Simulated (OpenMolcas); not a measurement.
# C3H3F (SMILES CC#CF): a chain of runs, part 2 of 2

OpenMolcas 26.06. Earlier steps stand in the parts before.

**5. A geometry optimisation at CASSCF(6,5)/ANO-RCC-VDZP (DKH2, RICD fitting) (run 13)**

step13.inp

```
&GATEWAY
Coord
7
bohr
C     -0.07902835     1.85881021    -0.12570458
C      0.03603708    -0.86366153     0.07916063
C      0.12927616    -3.11362615     0.21977515
F      0.23819998    -5.54969099     0.36787298
H     -0.26885134     2.39902621    -2.10279275
H     -1.69682288     2.57643370     0.92526660
H      1.64118934     2.69268965     0.63642196
Basis=ANO-RCC-VDZP
Group=NoSym
RICD
>>> COPY $CurrDir/step2.RasOrb $Project.RasOrb
>>> EXPORT MOLCAS_MAXITER=40
>>> Do While
&SEWARD
&RASSCF
FileOrb=$Project.RasOrb
Spin=1
Nactel=6 0 0
Inactive=12
Ras2=5
OrbListing=Nothing
OrbAppear=Compact
&SLAPAF
>>> EndDo
```

Started as:

```sh
export MOLCAS_MEM=1860
pymolcas step13.inp > step13.log
```

Standard output:

```text
--- Start Module: gateway ---

                                              &GATEWAY

                       available to each process: 1.9 GB of memory, 1 thread

++    Symmetry information:
      ---------------------

                    Character Table for C1

                             E
                    a        1  x, y, xy, Rz, z, xz, Ry, yz, Rx, I
--

++    Basis set information:
      ----------------------

      Basis set label: C.ANO-RCC...3S2P1D.

      Electronic valence basis set:
      ------------------
      Associated Effective Charge   6.000000 au
      Associated Actual Charge      6.000000 au
      Nuclear Model: Point charge

      Shell  nPrim  nBasis  Cartesian Spherical Contaminant
         s      14       3        X
         p       9       2        X
         d       4       1                 X

      Basis set label: F.ANO-RCC...3S2P1D.

      Electronic valence basis set:
      ------------------
      Associated Effective Charge   9.000000 au
      Associated Actual Charge      9.000000 au
      Nuclear Model: Point charge

      Shell  nPrim  nBasis  Cartesian Spherical Contaminant
         s      14       3        X
         p       9       2        X
         d       4       1                 X

      Basis set label: H.ANO-RCC...2S1P.

      Electronic valence basis set:
      ------------------
      Associated Effective Charge   1.000000 au
      Associated Actual Charge      1.000000 au
      Nuclear Model: Point charge

      Shell  nPrim  nBasis  Cartesian Spherical Contaminant
         s       8       2        X
         p       4       1        X
--

++    Molecular structure info:
      -------------------------

                    ************************************************
                    **** Cartesian Coordinates / bohr, angstrom ****
                    ************************************************

     Center  Label                x              y              z                     x              y              z
        1      C1              -0.079028       1.858810      -0.125705             -0.041820       0.983640      -0.066520
        2      C2               0.036037      -0.863662       0.079161              0.019070      -0.457030       0.041890
        3      C3               0.129276      -3.113626       0.219775              0.068410      -1.647660       0.116300
        4      F4               0.238200      -5.549691       0.367873              0.126050      -2.936770       0.194670
        5      H5              -0.268851       2.399026      -2.102793             -0.142270       1.269510      -1.112750
        6      H6              -1.696823       2.576434       0.925267             -0.897920       1.363390       0.489630
        7      H7               1.641189       2.692690       0.636422              0.868480       1.424910       0.336780

                    ***************************************
                    *    InterNuclear Distances / bohr    *
                    ***************************************

               1 C1            2 C2            3 C3            4 F4            5 H5            6 H6
    1 C1       0.000000
    2 C2       2.732593        0.000000
    3 C3       4.988774        2.256282        0.000000
    4 F4       7.431699        4.699266        2.442992        0.000000
    5 H5       2.058335        3.936878        5.995178        8.339268        0.000000
    6 H6       2.058345        3.943723        6.017403        8.371912        3.352569        0.000000
    7 H7       2.057994        3.941407        6.014381        8.365246        3.352281        3.352502

               7 H7
    7 H7       0.000000

                    *******************************************
                    *    InterNuclear Distances / angstrom    *
                    *******************************************

               1 C1            2 C2            3 C3            4 F4            5 H5            6 H6
    1 C1       0.000000
    2 C2       1.446026        0.000000
    3 C3       2.639946        1.193973        0.000000
    4 F4       3.932685        2.486744        1.292776        0.000000
    5 H5       1.089224        2.083306        3.172512        4.412951        0.000000
    6 H6       1.089229        2.086929        3.184272        4.430225        1.774103        0.000000
    7 H7       1.089044        2.085703        3.182673        4.426697        1.773951        1.774068

               7 H7
    7 H7       0.000000

                    **************************************
                    *    Valence Bond Angles / degree    *
                    **************************************
                          Atom centers                 Phi
                      2 C2       1 C1       5 H5       109.72
                      2 C2       1 C1       6 H6       110.01
                      2 C2       1 C1       7 H7       109.92
                      5 H5       1 C1       6 H6       109.05
                      5 H5       1 C1       7 H7       109.05
                      6 H6       1 C1       7 H7       109.06
                      1 C1       2 C2       3 C3       179.27
                      2 C2       3 C3       4 F4       179.79

           ***************************************************************
           *              Valence Dihedral Angles / degree               *
[... 146 lines left out ...]
                                         RASSCF iterations: Energy and convergence statistics
[... 7 lines left out ...]
      Molecular orbital  16 of symmetry 1 MO space 2  weight is    0.283157
[... 13 lines left out ...]
      Note: transformation to natural orbitals
[... 3 lines left out ...]
      energy=    -214.963450
[... 7 lines left out ...]
      Natural orbitals and occupation numbers for root  1
[... 6 lines left out ...]
++    Final optimization conditions:
[... 13 lines left out ...]
      Final state energy(ies):
[... 3 lines left out ...]
      Von Neumann Entropy (Root   1) =  0.36104
[... 78 lines left out ...]
      Natural orbitals for root   1 are written to the RASORB.1 file
[... 85 lines left out ...]
 Convergence test a la Schlegel.
[... 1 line left out ...]
 Convergence criterion on step/parameter<=: 3.0E-04
[... 18 lines left out ...]
  force constant weighted redundant internal coordinates.
[... 21 lines left out ...]
       +  Value      Threshold Converged? +  Value      Threshold Converged? +
[... 122 lines left out ...]
Iter      Energy       Change     Norm      Max    Element    Max     Element     Final Energy Update Update   Index
[... 12 lines left out ...]
 Convergence not reached yet!
[... 67 lines left out ...]
       +  Value      Threshold Converged? +  Value      Threshold Converged? +
[... 67 lines left out ...]
Iter      Energy       Change     Norm      Max    Element    Max     Element     Final Energy Update Update   Index
[... 14 lines left out ...]
 Convergence not reached yet!
[... 69 lines left out ...]
       +  Value      Threshold Converged? +  Value      Threshold Converged? +
[... 67 lines left out ...]
Iter      Energy       Change     Norm      Max    Element    Max     Element     Final Energy Update Update   Index
[... 16 lines left out ...]
 Convergence not reached yet!
[... 71 lines left out ...]
       +  Value      Threshold Converged? +  Value      Threshold Converged? +
[... 67 lines left out ...]
Iter      Energy       Change     Norm      Max    Element    Max     Element     Final Energy Update Update   Index
[... 15 lines left out ...]
 Convergence not reached yet!
[... 69 lines left out ...]
       +  Value      Threshold Converged? +  Value      Threshold Converged? +
[... 67 lines left out ...]
Iter      Energy       Change     Norm      Max    Element    Max     Element     Final Energy Update Update   Index
[... 15 lines left out ...]
 Convergence not reached yet!
[... 69 lines left out ...]
       +  Value      Threshold Converged? +  Value      Threshold Converged? +
[... 67 lines left out ...]
Iter      Energy       Change     Norm      Max    Element    Max     Element     Final Energy Update Update   Index
[... 15 lines left out ...]
 Convergence not reached yet!
[... 69 lines left out ...]
       +  Value      Threshold Converged? +  Value      Threshold Converged? +
[... 67 lines left out ...]
Iter      Energy       Change     Norm      Max    Element    Max     Element     Final Energy Update Update   Index
[... 15 lines left out ...]
 Convergence not reached yet!
[... 69 lines left out ...]
       +  Value      Threshold Converged? +  Value      Threshold Converged? +
[... 67 lines left out ...]
Iter      Energy       Change     Norm      Max    Element    Max     Element     Final Energy Update Update   Index
[... 15 lines left out ...]
 Convergence not reached yet!
[... 69 lines left out ...]
       +  Value      Threshold Converged? +  Value      Threshold Converged? +
[... 67 lines left out ...]
Iter      Energy       Change     Norm      Max    Element    Max     Element     Final Energy Update Update   Index
[... 15 lines left out ...]
 Convergence not reached yet!
[... 69 lines left out ...]
       +  Value      Threshold Converged? +  Value      Threshold Converged? +
[... 14 lines left out ...]
  Geometrical information of the final structure
[... 6 lines left out ...]
 * Nuclear coordinates of the final structure / bohr     *
[... 134 lines left out ...]
      Nuclear repulsion energy =   97.66897926
[... 45 lines left out ...]
++    Optimization specifications:
      ----------------------------

      RASSCF algorithm: LK RI/DF
      Maximum number of macro iterations       200
      Maximum number of SX iterations          100
      Threshold for RASSCF energy            1.000E-08
      Threshold for max MO rotation          1.000E-01
      Threshold for max BLB element          1.000E-04
      Level shift parameter                  5.000E-01
      Make Quasi-Newton update
--
      Starting CI array(s) will be read from file

      File JOBOLD not found -- use JOBIPH.
      The MO-coefficients are taken from the file:
      JOBIPH
      Title:(No title given)

      Total molecular charge    0.00

      ************************************************************************************************************************
      *                                            Wave function control section                                             *
      ************************************************************************************************************************

                                         RASSCF iterations: Energy and convergence statistics
                                         ----------------------------------------------------

          iter iter root      energy       change     param      element    value   shift minimum  type update hh:mm:ss
 Nr of preliminary CI iterations:   1
        1   1    6    1  -214.96446011    0.00E+00  -5.76E-05   10  43 1 -1.67E-04*  0.06   0.00    SX    NO    0:00:00
        2   1    5    1  -214.96446022   -1.04E-07* -5.48E-05   10  43 1 -4.77E-05   0.06   0.00    SX    NO    0:00:00
        3   1    5    1  -214.96446026   -4.44E-08*  4.55E-05   15  21 1  1.81E-05   0.06   0.00    SX    NO    0:00:00
        4   1    4    1  -214.96446027   -7.44E-09  -4.09E-05   15  21 1  9.17E-06   0.06   0.00    SX    NO    0:00:00
      Convergence after  4 iterations
        5   1    4    1  -214.96446027   -4.44E-09  -4.09E-05   15  21 1  5.14E-06   0.06   0.00    SX    NO    0:00:00

      ************************************************************************************************************************
                                                      Wave function printout:
                       occupation of active orbitals, and spin coupling of open shells (u,d: Spin up or down)
      ************************************************************************************************************************

      Note: transformation to natural orbitals
      has been made, which may change the order of the CSFs.

      printout of CI-coefficients larger than  0.05 for root  1
      energy=    -214.964460
      conf/sym  11111     Coeff  Weight
             1  22200  -0.97265 0.94604
             3  22020   0.12567 0.01579
            10  2udud  -0.10829 0.01173
            11  2uudd  -0.09287 0.00862
            26  20202   0.12379 0.01532

      Natural orbitals and occupation numbers for root  1
      sym 1:   1.998718   1.945845   1.944976   0.055690   0.054770

      ************************************************************************************************************************
      *                                                    Final results                                                     *
      ************************************************************************************************************************

++    Final optimization conditions:
      ------------------------------

      Average CI energy                            -214.96446027
      RASSCF energy for state  1                   -214.96446027
      Super-CI energy                                -0.00000000
      RASSCF energy change                           -0.00000000
      Max change in MO coefficients               5.516E-05
      Max non-diagonal density matrix element    -4.094E-05
      Maximum BLB matrix element                  5.143E-06
      (orbital pair  15,  21 in symmetry   1)
      Norm of electronic gradient            1.863E-05
--

      Final state energy(ies):
      ------------------------

::    RASSCF root number  1 Total energy:   -214.96446027
      Von Neumann Entropy (Root   1) =  0.36460

      Mulliken population analysis for root number:  1
      -----------------------------------------------

++    Molecular charges:
      ------------------

      Mulliken charges per centre
      ---------------------------

                C1      C2      C3      F4      H5      H6      H7
      Total    5.7945  5.8950  5.9167  9.2360  1.0527  1.0525  1.0527

      N-E      0.2055  0.1050  0.0833 -0.2360 -0.0527 -0.0525 -0.0527

      Total electronic charge=   30.000000

      Total            charge=   -0.000000
--

      Expectation values of various properties for root number:  1
      -----------------------------------------------------------

++    Molecular properties:
      ---------------------

      Charge (e):
                      =   -0.0000
      Dipole Moment (debye):
      Origin of the operator (angstrom)=    0.0490   -1.1310    0.0769
                   X= -7.3077E-02               Y=  1.8345E+00               Z= -1.3457E-01           Total=  1.8409E+00
      Quadrupole Moment (debye*angstrom):
      Origin of the operator (angstrom)=    0.0490   -1.1310    0.0769
                  XX= -2.2763E+01              XY= -2.5668E-02              XZ=  9.8559E-03              YY= -2.0706E+01
                  YZ= -2.4582E-01              ZZ= -2.2742E+01
      In traceless form (debye*angstrom)
                  XX= -1.0389E+00              XY= -3.8502E-02              XZ=  1.4784E-02              YY=  2.0469E+00
                  YZ= -3.6873E-01              ZZ= -1.0080E+00
--

      LoProp population analysis for root number:  1
      -----------------------------------------------

++    LoProp analysis:
      ----------------

++    Static properties:
      ------------------

      LoProp Charges per center

                   C1       C2       C3       F4       H5       H6       H7
      Nuclear      6.0000   6.0000   6.0000   9.0000   1.0000   1.0000   1.0000
      Electronic  -6.2652  -6.1012  -5.7640  -9.2258  -0.8814  -0.8810  -0.8813

      Total       -0.2652  -0.1012   0.2360  -0.2258   0.1186   0.1190   0.1187
--

      Natural Bond Order analysis for root number:  1

++    Natural Bond Order analysis
      ---------------------------
      Based on LoProp computed density
      -------------------------------------------------------------------------------------
      Atom A       Atom B       Bond Order
      -------------------------------------------------------------------------------------
      NBO located      0.997 non-bonded electrons on atom C1
      NBO located      0.996 non-bonded electrons on atom C2
      NBO located      1.004 non-bonded electrons on atom C3
      NBO located      0.999 non-bonded electrons on atom F4
      NBO located      0.973 non-bonded electrons on atom F4
      NBO located      0.968 non-bonded electrons on atom F4
      The remaining   11.377 electrons are to be considered as diffuse
--

--

      Average orbitals are written to the RASORB file
      Natural orbitals for root   1 are written to the RASORB.1 file
      Spin density orbitals for root   1 are written to the SPDORB.1 file

--- Stop Module: last_energy /rc=_RC_ALL_IS_WELL_ ---
--- Module last_energy spent 2 seconds ---

>>> END DO

.##################.
.# Happy landing! #.
.##################.

    Timing: Wall=153.71 User=140.60 System=12.65
```

It took 2.6 min on 1 thread of Arm Neoverse V1, shared host; peak memory 0.083 GiB.

The path in brief:

| step | energy from the first frame kept (eV) | largest force (eV/Å) |
| --- | --- | --- |
| 0 | 0.0000 | 1.2182 |
| 1 | -0.0224 | 0.3893 |
| 2 | -0.0253 | 0.0611 |
| 3 | -0.0254 | 0.0296 |
| 4 | -0.0254 | 0.0280 |
| 5 | -0.0254 | 0.0400 |
| 6 | -0.0199 | 0.5444 |
| 7 | -0.0258 | 0.1234 |
| 8 | -0.0260 | 0.1272 |
| 9 | 0.0187 | 0.8912 |
| 10 | -0.0269 | 0.0868 |
| 11 | -0.0272 | 0.0748 |
| 12 | -0.0273 | 0.0432 |
| 13 | -0.0274 | 0.0234 |
| 14 | -0.0267 | 0.2518 |
| 15 | -0.0275 | 0.0428 |
| 16 | -0.0275 | 0.0265 |
| 17 | -0.0275 | 0.0180 |
| 18 | -0.0275 | 0.0033 |

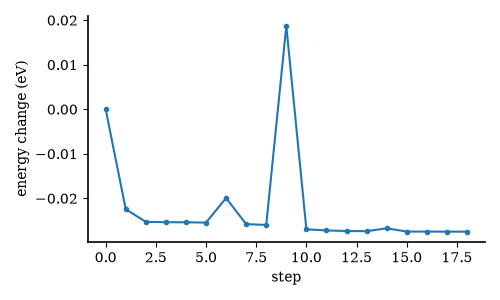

Energy along the run.

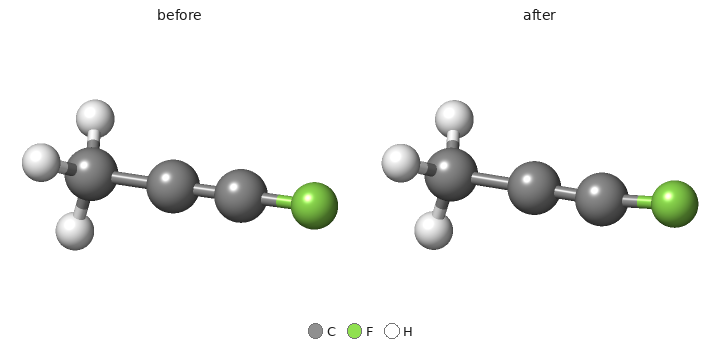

Before and after, at one scale.

After the run. Bond lengths: C1–C2 1.469 Å, C2–C3 1.197 Å, C3–F4 1.275 Å, C1–H5 1.084 Å, C1–H6 1.084 Å, C1–H7 1.084 Å. Angles: C1–C2–C3 179.7°, C2–C3–F4 174.7°, C2–C1–H5 110.5°, C2–C1–H6 110.6°, C2–C1–H7 110.6°, H5–C1–H6 108.3°, H5–C1–H7 108.3°, H6–C1–H7 108.3°.

**6. Overview of the runs**

| run | level | starting guess | task | partner | energy (Eh) | dipole moment (D) of the reference | wall time |
| --- | --- | --- | --- | --- | --- | --- | --- |
| 1 | HF/ANO-RCC-VDZP (DKH2, RICD fitting) | – | energy | base | -214.896315 | 1.90 | 3.9 s |
| 2 | CASSCF(6,5)/ANO-RCC-VDZP (DKH2, RICD fitting, 6 states averaged) | orbitals of step 1 | excited | base | -214.900061 | 2.11 | 11 s |
| 3 | CASSCF(6,5)/ANO-RCC-VDZP (DKH2, RICD fitting, root 6, 6 states averaged) | orbitals of step 2 | gradient | base | -214.439914 | – | 11 s |
| 4 | CASPT2(6,5)/ANO-RCC-VDZP (DKH2, RICD fitting, ipea shift 0.25 Eh, pt2 variant SS, 6 states averaged) | orbitals of step 2 | excited | base | -215.483639 | 2.11 | 9.9 s |
| 5 | DMRG(6,5)/ANO-RCC-VDZP (DKH2, RICD fitting, bond dimension 128) | orbitals of step 2 | energy | base | -214.963450 | 1.91 | 16 s |
| 6 | CASPT2(6,5)/ANO-RCC-VDZP (DKH2, RICD fitting, ipea shift 0.25 Eh, pt2 variant MS, 6 states averaged) | orbitals of step 2 | excited | base | -215.483605 | 2.11 | 9.3 s |
| 7 | CASSCF(6,5)/ANO-RCC-VDZP (DKH2, RICD fitting, 6 states averaged) | orbitals of step 2 | excited | base | -214.900062 | 2.11 | 6.3 s |
| 8 | MC-PDFT[tPBE](6,5)/ANO-RCC-VDZP (DKH2, RICD fitting, 6 states averaged) | orbitals of step 2 | excited | base | -215.800004 | – | 11 s |
| 9 | RASPT2(6,7)/ANO-RCC-VDZP (DKH2, RICD fitting, ipea shift 0.25 Eh, pt2 variant SS, 6 states averaged) | orbitals of step 2 | excited | base | not converged | – | 5.1 min |
| 10 | MC-PDFT[tOreLYP](5,5)/ANO-RCC-VDZP (DKH2, RICD fitting) | orbitals of step 2 | energy | cation | -215.589292 | – | 8.4 s |
| 11 | CASPT2(6,5)/ANO-RCC-VDZP (DKH2, RICD fitting, ipea shift 0.25 Eh, pt2 variant SS, 6 states averaged, second multiplicity 3) | orbitals of step 2 | spin-orbit | base | -215.483467 | – | 14 s |
| 12 | CASPT2[IPEA 0.15](6,5)/ANO-RCC-VDZP (DKH2, RICD fitting, casscf thresholds set, ipea shift 0.15 Eh, pt2 variant MS, 6 states averaged) | orbitals of step 2 | excited | base | -215.484128 | 2.11 | 9.6 s |
| 13 | CASSCF(6,5)/ANO-RCC-VDZP (DKH2, RICD fitting) | orbitals of step 2 | optimise | base | -214.964460 | 1.84 | 2.6 min |

**7. What came out**

This closing draws on all 2 parts.

| quantity | value |
| --- | --- |
| run 13, CASSCF(6,5)/ANO-RCC-VDZP: total energy at the end | -214.96446 Eh |
| run 13, CASSCF(6,5)/ANO-RCC-VDZP: dipole moment (CASSCF density) | 1.84 D |

All runs together took 9.5 min, the longest 5.1 min. 1 of the 13 runs did not end normally.
